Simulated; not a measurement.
**BSiH3OF2: geometry relaxation**

The run: geometry relaxation of BSiH3OF2, SMILES FB(F)O[SiH3]. Method and program: r2SCAN/def2-SVP, RKS.

The geometry comes from this level: PBE0-D4/def2-TZVP. Figures and captions count atoms from 1; the log counts them from 0 in places.

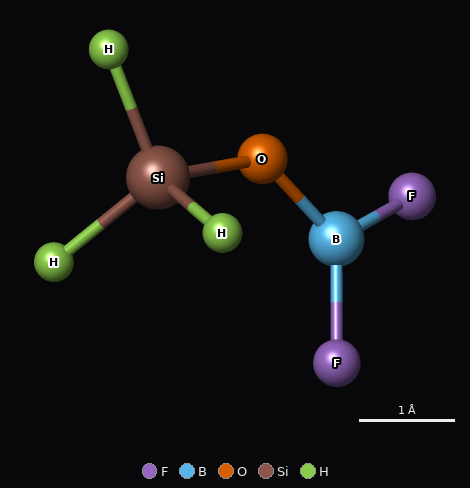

Figure 1. The structure as given in the input (ball-and-stick view, seen at a tilt).

### Input file
```yaml
crystal:
  periodic: [false, false, false]
  atoms:
    - {symbol: F, position_ang: [1.644600, -1.936200, 1.091800]}
    - {symbol: B, position_ang: [0.585700, -1.261700, 0.687700]}
    - {symbol: F, position_ang: [-0.607700, -1.793900, 0.922400]}
    - {symbol: O, position_ang: [0.726600, -0.084400, 0.064800]}
    - {symbol: Si, position_ang: [-0.345100, 1.014900, -0.568200]}
    - {symbol: H, position_ang: [-1.234600, 1.517600, 0.506100]}
    - {symbol: H, position_ang: [0.469500, 2.116500, -1.124900]}
    - {symbol: H, position_ang: [-1.146900, 0.370000, -1.635500]}
basis:
  gaussian:
    orbitals: def2-SVP
total_charge: 0
hamiltonian:
  xc: r2scan
relax: {}
```

Machine: 1 thread of Intel Xeon @ 2.90GHz (Ice Lake), 64 GiB of memory available, shared host.

Launch command:
```bash
dft run job.yaml --threads 1 --pin off --max-ram 3480MiB --events-out events.jsonl --progress --plain --runs-dir runs
```

### Output
```
The last accepted step is kept in runs//last_step.txt (removed where the run ends without a failure and the disk answers)
Functional definition: r2SCAN
  name "r2SCAN"
  parameter k0 = 0.174
  parameter k1 = 0.065
  parameter a1 = 4.9479
  exchange = r2scan_x(k0 = k0, k1 = k1, a1 = a1)
  correlation = r2scan_c
963 factors; their error is unknown
mean field evaluation 1: about -16071.0459 eV, gradient 5.5e1 eV
mean field evaluation 2: about -16061.5606 eV, gradient 9.1e1 eV
mean field evaluation 4: about -16075.8378 eV, gradient 4.5e0 eV
mean field evaluation 8: about -16075.8763 eV, gradient 3.2e-2 eV
mean field evaluation 16: about -16075.8171 eV, gradient 9.4e-6 eV
mean field -16075.81707119 eV, -590.7753807859 hartree, gradient 1.0e-5 eV, S^2 0.000000; 0 other end points of the search recorded, 0 dependent functions left out
the calculation of the forces begins
reference -16075.81708093 eV, -590.7753811440 hartree; 24, 24 occupied and 65, 65 virtual orbitals, 963 factors
relax step   1: F+E_penalty+E_count = -16075.81707119 eV  Δ(F+E_penalty+E_count) = +0.000e0 eV  max|allowed force component| = 4.282e-1 eV/Å  Δτ_max = 0.0000 Å  (27 SCF iters, accepted)
these checks for a lower state are left out or cut short: starts, cluster_reference, orbital_swaps, neighbouring_geometries, increment
963 factors; their error is unknown
mean field -16075.82466807 eV, -590.7756599663 hartree, gradient 2.5e-5 eV, S^2 0.000000; 0 other end points of the search recorded, 0 dependent functions left out
the calculation of the forces begins
reference -16075.82467783 eV, -590.7756603250 hartree; 24, 24 occupied and 65, 65 virtual orbitals, 963 factors
relax step   2: F+E_penalty+E_count = -16075.82466807 eV  Δ(F+E_penalty+E_count) = -7.597e-3 eV  max|allowed force component| = 2.507e-1 eV/Å  Δτ_max = 0.0135 Å  (29 SCF iters, accepted)
these checks for a lower state are left out or cut short: starts, cluster_reference, orbital_swaps, neighbouring_geometries, increment
963 factors; their error is unknown
mean field -16075.82724301 eV, -590.7757545936 hartree, gradient 2.6e-5 eV, S^2 0.000000; 0 other end points of the search recorded, 0 dependent functions left out
the calculation of the forces begins
reference -16075.82725278 eV, -590.7757549526 hartree; 24, 24 occupied and 65, 65 virtual orbitals, 963 factors
relax step   3: F+E_penalty+E_count = -16075.82724301 eV  Δ(F+E_penalty+E_count) = -2.575e-3 eV  max|allowed force component| = 7.695e-2 eV/Å  Δτ_max = 0.0073 Å  (29 SCF iters, accepted)
these checks for a lower state are left out or cut short: starts, cluster_reference, orbital_swaps, neighbouring_geometries, increment
963 factors; their error is unknown
mean field evaluation 32: about -16075.8783 eV, gradient 6.8e-1 eV
mean field -16075.82770985 eV, -590.7757717497 hartree, gradient 2.6e-5 eV, S^2 0.000000; 0 other end points of the search recorded, 0 dependent functions left out
the calculation of the forces begins
reference -16075.82771962 eV, -590.7757721086 hartree; 24, 24 occupied and 65, 65 virtual orbitals, 963 factors
relax step   4: F+E_penalty+E_count = -16075.82770985 eV  Δ(F+E_penalty+E_count) = -4.668e-4 eV  max|allowed force component| = 6.726e-2 eV/Å  Δτ_max = 0.0115 Å  (28 SCF iters, accepted)
these checks for a lower state are left out or cut short: starts, cluster_reference, orbital_swaps, neighbouring_geometries, increment
963 factors; their error is unknown
mean field -16075.82858303 eV, -590.7758038384 hartree, gradient 1.1e-5 eV, S^2 0.000000; 0 other end points of the search recorded, 0 dependent functions left out
the calculation of the forces begins
reference -16075.82859277 eV, -590.7758041964 hartree; 24, 24 occupied and 65, 65 virtual orbitals, 963 factors
relax step   5: F+E_penalty+E_count = -16075.82858303 eV  Δ(F+E_penalty+E_count) = -8.732e-4 eV  max|allowed force component| = 5.374e-2 eV/Å  Δτ_max = 0.0451 Å  (28 SCF iters, accepted)
these checks for a lower state are left out or cut short: starts, cluster_reference, orbital_swaps, neighbouring_geometries, increment
963 factors; their error is unknown
mean field -16075.82867347 eV, -590.7758071620 hartree, gradient 1.3e-5 eV, S^2 0.000000; 0 other end points of the search recorded, 0 dependent functions left out
the calculation of the forces begins
reference -16075.82868321 eV, -590.7758075200 hartree; 24, 24 occupied and 65, 65 virtual orbitals, 963 factors
relax step   6: F+E_penalty+E_count = -16075.82867347 eV  Δ(F+E_penalty+E_count) = -9.044e-5 eV  max|allowed force component| = 8.837e-3 eV/Å  Δτ_max = 0.0031 Å  (22 SCF iters, accepted)
963 factors; their error is unknown
mean field evaluation 64: about -16075.8287 eV, gradient 2.4e-2 eV
```

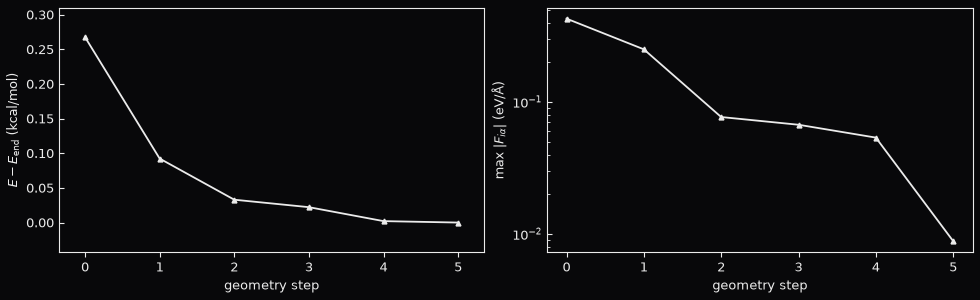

Figure 2. Progress of the relaxation, step by step (the first geometry is step 0 here and step 1 in the log).

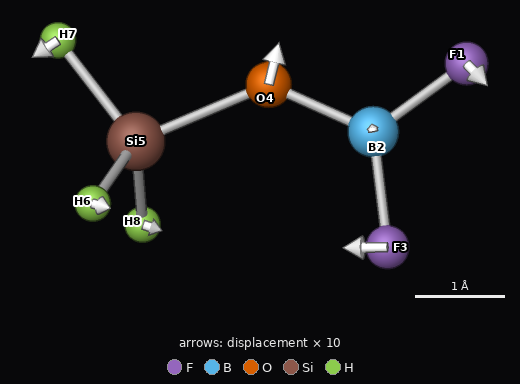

Figure 3. The starting structure with the displacements as white arrows, magnified 10 times (ball-and-stick view, seen at a tilt). The two geometries are laid on each other by the best rigid fit. F3 moves most after the best rigid fit: 0.053 Å. Largest moves by element: F 0.053 Å, O 0.050 Å, H 0.037 Å, B 0.010 Å, Si 0.004 Å. Among the contacts that change: O4–Si5 1.661 → 1.686 Å, Si5–H6 1.483 → 1.489 Å, Si5–H7 1.479 → 1.484 Å, B2–O4 1.339 → 1.344 Å. Among the angles that change: B2–O4–Si5 133.7° → 130.6°. After 5 geometry steps the energy has fallen by 0.27 kcal/mol. The largest force component goes from 0.43 to 0.0088 eV/Å. (Atoms are counted from 1 in the order of the input.)

```
mean field -16075.82867347 eV, -590.7758071620 hartree, gradient 1.3e-5 eV, S^2 0.000000; 1 other end points of the search recorded, 0 dependent functions left out
the calculation of the forces begins
reference -16075.82868321 eV, -590.7758075200 hartree; 24, 24 occupied and 65, 65 virtual orbitals, 963 factors
Total energy: -16075.82868321 eV, -590.7758075200 hartree
Atom 0 at     1.627377    -1.964870     1.107456 Å, force     0.000663    -0.003375     0.001665 eV/Å
Atom 1 at     0.594231    -1.257230     0.685544 Å, force     0.003476    -0.002947     0.001995 eV/Å
Atom 2 at    -0.624304    -1.749801     0.897427 Å, force    -0.001095     0.000549    -0.000339 eV/Å
Atom 3 at     0.776690    -0.080053     0.064007 Å, force    -0.004312     0.008837    -0.004819 eV/Å
Atom 4 at    -0.342532     1.012208    -0.566629 Å, force     0.000862    -0.001326     0.000524 eV/Å
Atom 5 at    -1.233961     1.499274     0.522359 Å, force    -0.000843    -0.000243     0.000719 eV/Å
Atom 6 at     0.441103     2.136468    -1.136945 Å, force     0.001956    -0.001016     0.000538 eV/Å
Atom 7 at    -1.146504     0.346804    -1.629018 Å, force    -0.000707    -0.000478    -0.000282 eV/Å
Dipole moment:    -0.170516     0.290876    -0.162649 e Å
```

### Trajectory as extended XYZ (Å, eV, eV/Å), 6 frames, from step=1 to step=6
```
8
Properties=species:S:1:pos:R:3:forces:R:3 step=1 energy=-16075.81707
F     1.6446   -1.9362    1.0918    0.1360  -0.0779   0.0476
B     0.5857   -1.2617    0.6877    0.0222  -0.0987   0.0535
F    -0.6077   -1.7939    0.9224   -0.1401  -0.0068  -0.0022
O     0.7266   -0.0844    0.0648    0.4282  -0.2862   0.1706
Si   -0.3451    1.0149   -0.5682   -0.3002   0.3471  -0.1964
H    -1.2346    1.5176    0.5061   -0.0930   0.0592   0.0859
H     0.4695    2.1165   -1.1249    0.0323   0.1052  -0.0555
H    -1.1469    0.3700   -1.6355   -0.0854  -0.0419  -0.1034
8
Properties=species:S:1:pos:R:3:forces:R:3 step=2 energy=-16075.82467
F     1.6484   -1.9466    1.0977    0.0471  -0.0230   0.0140
B     0.5900   -1.2689    0.6916    0.0066  -0.0407   0.0235
F    -0.6075   -1.7968    0.9240   -0.0607   0.0031  -0.0047
O     0.7330   -0.0895    0.0677    0.2507  -0.1651   0.0981
Si   -0.3440    1.0172   -0.5693   -0.2346   0.2236  -0.1292
H    -1.2400    1.5250    0.5048   -0.0141   0.0066   0.0268
H     0.4642    2.1273   -1.1310    0.0175   0.0147  -0.0070
H    -1.1521    0.3752   -1.6414   -0.0125  -0.0192  -0.0214
8
Properties=species:S:1:pos:R:3:forces:R:3 step=3 energy=-16075.82724
F     1.6497   -1.9530    1.1009   -0.0048   0.0030   0.0011
B     0.5929   -1.2715    0.6936   -0.0127   0.0170  -0.0178
F    -0.6087   -1.7947    0.9226   -0.0111   0.0006   0.0019
O     0.7392   -0.0912    0.0689    0.0770  -0.0301   0.0216
Si   -0.3473    1.0207   -0.5714   -0.0621   0.0254  -0.0159
H    -1.2422    1.5269    0.5071    0.0071  -0.0076  -0.0053
H     0.4627    2.1313   -1.1332    0.0000  -0.0088   0.0046
H    -1.1542    0.3742   -1.6443    0.0068   0.0005   0.0098
8
Properties=species:S:1:pos:R:3:forces:R:3 step=4 energy=-16075.82771
F     1.6454   -1.9555    1.1023    0.0066  -0.0077   0.0065
B     0.5935   -1.2692    0.6923   -0.0238   0.0553  -0.0366
F    -0.6120   -1.7852    0.9171   -0.0099  -0.0084   0.0061
O     0.7466   -0.0888    0.0678    0.0673  -0.0455   0.0291
Si   -0.3465    1.0191   -0.5704   -0.0485   0.0112  -0.0082
H    -1.2402    1.5216    0.5102    0.0013  -0.0050  -0.0021
H     0.4578    2.1321   -1.1339    0.0060   0.0008  -0.0003
H    -1.1523    0.3686   -1.6413    0.0011  -0.0007   0.0054
8
Properties=species:S:1:pos:R:3:forces:R:3 step=5 energy=-16075.82858
F     1.6278   -1.9656    1.1080   -0.0024  -0.0100   0.0041
B     0.5954   -1.2578    0.6858   -0.0254   0.0537  -0.0264
F    -0.6251   -1.7476    0.8959    0.0244  -0.0078   0.0041
O     0.7781   -0.0795    0.0641   -0.0095  -0.0239   0.0107
Si   -0.3421    1.0124   -0.5667    0.0005  -0.0142   0.0084
H    -1.2360    1.4979    0.5211    0.0082   0.0048   0.0038
H     0.4428    2.1361   -1.1369   -0.0047  -0.0021   0.0008
H    -1.1489    0.3469   -1.6271    0.0089  -0.0005  -0.0056
8
Properties=species:S:1:pos:R:3:forces:R:3 step=6 energy=-16075.82867
F     1.6274   -1.9649    1.1075    0.0007  -0.0034   0.0017
B     0.5942   -1.2572    0.6855    0.0035  -0.0029   0.0020
F    -0.6243   -1.7498    0.8974   -0.0011   0.0005  -0.0003
O     0.7767   -0.0801    0.0640   -0.0043   0.0088  -0.0048
Si   -0.3425    1.0122   -0.5666    0.0009  -0.0013   0.0005
H    -1.2340    1.4993    0.5224   -0.0008  -0.0002   0.0007
H     0.4411    2.1365   -1.1369    0.0020  -0.0010   0.0005
H    -1.1465    0.3468   -1.6290   -0.0007  -0.0005  -0.0003
```

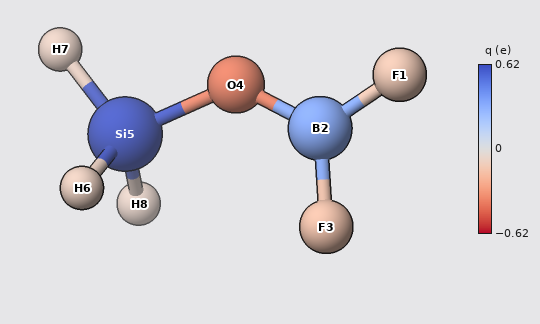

Figure 4. Mulliken charges, as the colour of each atom (ball-and-stick view, seen at a tilt; atoms are numbered from 1 in the order of the input). By element: F −0.15 to −0.12, B +0.31, O −0.37, Si +0.59 and H −0.09 e.

### Key numbers

| quantity | value |
| --- | --- |
| outcome | converged |
| total energy | −590.775808 hartree |
| basis functions | 89 |
| largest force | 0.011 eV/Å |
| SCF solution under orbital rotations | stable |
| dipole moment | 1.80 D |
| wall time | 23 s |
| peak memory | 0.17 GiB |
